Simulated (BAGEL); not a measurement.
**B3LYP/aug-cc-pVDZ (density fitting with qzvpp-jkfit) run of BH5S (SMILES [H]B([H])([H])<-S)**

Aim: the energy change on altering one bond length of BH5S at B3LYP/aug-cc-pVDZ (density fitting with qzvpp-jkfit), from 2 runs. 

Program for the calculation: BAGEL 1.2.2.

2 further runs of the same task are left out: 2 set aside as unsound or not needed.

## Step 1: Starting point

BH5S has 7 atoms, charge 0, and is taken as a singlet. SMILES: `[H]B([H])([H])<-S`. The shape is that of a GFN2-xTB optimisation.

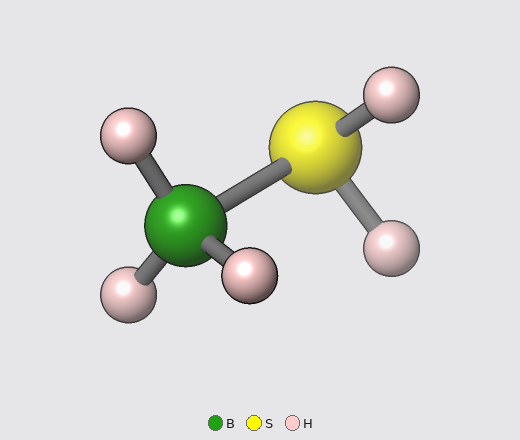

Viewed from a chosen angle; boron green, sulfur yellow, hydrogen pink.

## Step 2: The energy at B3LYP/aug-cc-pVDZ (density fitting with qzvpp-jkfit)

Input file dft.json:

```json
{ "bagel" : [

{
  "title" : "molecule",
  "basis" : "aug-cc-pvdz.json",
  "df_basis" : "qzvpp-jkfit",
  "angstrom" : "true",
  "geometry" : [
    { "atom" : "B", "xyz" : [    0.127630,   -0.217240,   -0.817090 ] },
    { "atom" : "S", "xyz" : [    0.134050,   -0.231310,    1.222430 ] },
    { "atom" : "H", "xyz" : [    0.506250,    1.037510,    1.415020 ] },
    { "atom" : "H", "xyz" : [   -1.154430,    0.067690,    1.414850 ] },
    { "atom" : "H", "xyz" : [    1.280190,   -0.216980,   -1.075620 ] },
    { "atom" : "H", "xyz" : [   -0.453000,    0.779570,   -1.081760 ] },
    { "atom" : "H", "xyz" : [   -0.440700,   -1.219250,   -1.077830 ] }
  ]
},
{
  "title" : "ks",
  "xc_func" : "b3lyp"
},
{
  "title" : "print",
  "file" : "orbitals.molden",
  "orbitals" : "true"
}

]}
```

The basis set aug-cc-pVDZ is read from a file made from the Basis Set Exchange's data (not shown).

Run with:

```
$ BAGEL_NUM_THREADS=1 BAGEL dft.json > dft.out
```

Log:

```text
* using 1 threads per process

  ===============================================================
  ===============================================================

  *** Geometry ***

  { "atom" : "B", "xyz" : [      0.241186,     -0.410524,     -1.544076 ] },
  { "atom" : "S", "xyz" : [      0.253318,     -0.437113,      2.310058 ] },
  { "atom" : "H", "xyz" : [      0.956674,      1.960610,      2.674000 ] },
  { "atom" : "H", "xyz" : [     -2.181557,      0.127916,      2.673679 ] },
  { "atom" : "H", "xyz" : [      2.419208,     -0.410033,     -2.032627 ] },
  { "atom" : "H", "xyz" : [     -0.856046,      1.473174,     -2.044230 ] },
  { "atom" : "H", "xyz" : [     -0.832802,     -2.304049,     -2.036804 ] },

  Number of auxiliary basis functions:      293

  Since a DF basis is specified, we compute 2- and 3-index integrals:
    o Being stored without compression. Storage requirement is 0.021 GB

  Number of basis functions:       95
  Number of electrons      :       26

    * METHOD: MOLECULE                             0.11

  *** Kohn-Sham DFT ***

    * Removing 11285 points whose weight is below 1.00e-10
    * Grid points: 93057

  === Nuclear Repulsion ===
    54.1895368053

       - DIIS with orbital gradients will be used.

  === KS iteration (b3lyp / aug-cc-pvdz.json) ===
      0       -401.46637480          0.06703107           0.38
      1       -404.46302887          0.10825068           0.65
      2       -409.47030830          0.09226582           0.33
      3       -425.13661925          0.05199684           0.31
      4       -425.89300314          0.01966967           0.33
      5       -425.77365131          0.02628419           0.44
      6       -425.81415739          0.02463242           0.30
      7       -426.03077407          0.00544883           0.30
      8       -426.04401846          0.00096259           0.30
      9       -426.04436648          0.00032408           0.33
     10       -426.04439448          0.00007207           0.31
     11       -426.04439631          0.00000719           0.30
     12       -426.04439632          0.00000341           0.30
     13       -426.04439632          0.00000029           0.31
     14       -426.04439632          0.00000005           0.31
     15       -426.04439632          0.00000002           0.32
     16       -426.04439632          0.00000000           0.31
    * SCF iteration converged.

    * Permanent dipole moment:
           (    0.235581,    -0.401008,    -1.384475) a.u.

    * METHOD: KS                                   6.49

    * METHOD: PRINT                                0.04

  ===============================================================
```

Run time: 7.2 s. Hardware: 1 thread of AMD EPYC 7B13 (Zen 3), shared host; peak memory 0.4 GiB.

## Step 3: The distorted shape at the same level

Input file dft.json:

```json
{ "bagel" : [

{
  "title" : "molecule",
  "basis" : "aug-cc-pvdz.json",
  "df_basis" : "qzvpp-jkfit",
  "angstrom" : true,
  "geometry" : [
    { "atom" : "B", "xyz" : [    0.122494,   -0.205984,   -2.448664 ] },
    { "atom" : "S", "xyz" : [    0.134050,   -0.231310,    1.222430 ] },
    { "atom" : "H", "xyz" : [    0.506250,    1.037510,    1.415020 ] },
    { "atom" : "H", "xyz" : [   -1.154430,    0.067690,    1.414850 ] },
    { "atom" : "H", "xyz" : [    1.275054,   -0.205724,   -2.707194 ] },
    { "atom" : "H", "xyz" : [   -0.458136,    0.790826,   -2.713334 ] },
    { "atom" : "H", "xyz" : [   -0.445836,   -1.207994,   -2.709404 ] }
  ]
},
{ "title" : "ks", "xc_func" : "b3lyp" },
{ "title" : "print", "file" : "orbitals.molden", "orbitals" : true }

]}
```

The basis set aug-cc-pVDZ is read from a file made from the Basis Set Exchange's data (not shown).

Run with:

```
$ BAGEL_NUM_THREADS=1 BAGEL dft.json > dft.out
```

Log:

```text
* using 1 threads per process

  ===============================================================
  ===============================================================

  *** Geometry ***

  { "atom" : "B", "xyz" : [      0.231480,     -0.389253,     -4.627304 ] },
  { "atom" : "S", "xyz" : [      0.253318,     -0.437113,      2.310058 ] },
  { "atom" : "H", "xyz" : [      0.956674,      1.960610,      2.674000 ] },
  { "atom" : "H", "xyz" : [     -2.181557,      0.127916,      2.673679 ] },
  { "atom" : "H", "xyz" : [      2.409503,     -0.388762,     -5.115855 ] },
  { "atom" : "H", "xyz" : [     -0.865752,      1.494445,     -5.127458 ] },
  { "atom" : "H", "xyz" : [     -0.842508,     -2.282778,     -5.120032 ] },

  Number of auxiliary basis functions:      293

  Since a DF basis is specified, we compute 2- and 3-index integrals:
    o Being stored without compression. Storage requirement is 0.021 GB

  Number of basis functions:       95
  Number of electrons      :       26

    * METHOD: MOLECULE                             0.10

  *** Kohn-Sham DFT ***

    * Removing 9459 points whose weight is below 1.00e-10
    * Grid points: 94883

  === Nuclear Repulsion ===
    40.1963066022

       - DIIS with orbital gradients will be used.

  === KS iteration (b3lyp / aug-cc-pvdz.json) ===
      0       -397.88737140          0.04453735           0.33
      1       -291.60707866          0.15267786           0.37
      2       -368.90233404          0.05904751           0.62
      3       -396.29380702          0.08034326           0.33
      4       -403.03951741          0.07319268           0.34
      5       -403.38616028          0.07480899           0.42
      6       -404.67173622          0.07381967           0.35
      7       -413.83907156          0.05640198           0.32
      8       -410.38096457          0.07432360           0.31
      9       -419.35557855          0.07089941           0.34
     10       -424.62167340          0.04151302           0.31
     11       -424.51290999          0.03860138           0.31
     12       -424.32888100          0.04193050           0.31
     13       -425.76511642          0.02311975           0.31
     14       -425.98516396          0.00758386           0.31
     15       -426.00287720          0.00483254           0.30
     16       -426.01341432          0.00193203           0.31
     17       -426.01542609          0.00054632           0.32
     18       -426.01555968          0.00014011           0.31
     19       -426.01556826          0.00002713           0.32
     20       -426.01556848          0.00000408           0.31
     21       -426.01556849          0.00000095           0.33
     22       -426.01556849          0.00000006           0.32
     23       -426.01556849          0.00000003           0.32
     24       -426.01556849          0.00000001           0.33
    * SCF iteration converged.

    * Permanent dipole moment:
           (    0.203013,    -0.346615,    -0.560682) a.u.

    * METHOD: KS                                   9.14

    * METHOD: PRINT                                0.04

  ===============================================================
```

Run time: 9.6 s. Hardware: 1 thread of AMD EPYC 7B13 (Zen 3), shared host; peak memory 0.41 GiB.

## Step 4: What came out

At B3LYP/aug-cc-pVDZ (density fitting with qzvpp-jkfit):

| quantity | value |
| --- | --- |
| first shape: total energy | -426.04440 Eh |
| first shape: dipole moment | 3.71 D |
| first shape: HOMO energy | -8.19 eV |
| first shape: LUMO energy | -0.99 eV |
| first shape: HOMO–LUMO gap | 7.20 eV |
| distorted shape: total energy | -426.01557 Eh |
| distorted shape: dipole moment | 1.75 D |
| distorted shape: HOMO energy | -7.74 eV |
| distorted shape: LUMO energy | -2.16 eV |
| distorted shape: HOMO–LUMO gap | 5.58 eV |
| energy change with the B1–S2 bond stretched from 2.040 to 3.671 Å | 0.784 eV |

**Reading.** With the B1–S2 bond stretched from 2.040 to 3.671 Å the energy rises by 0.78 eV (75.7 kJ/mol). The first shape isn't relaxed at this level, so the change isn't measured from a minimum.
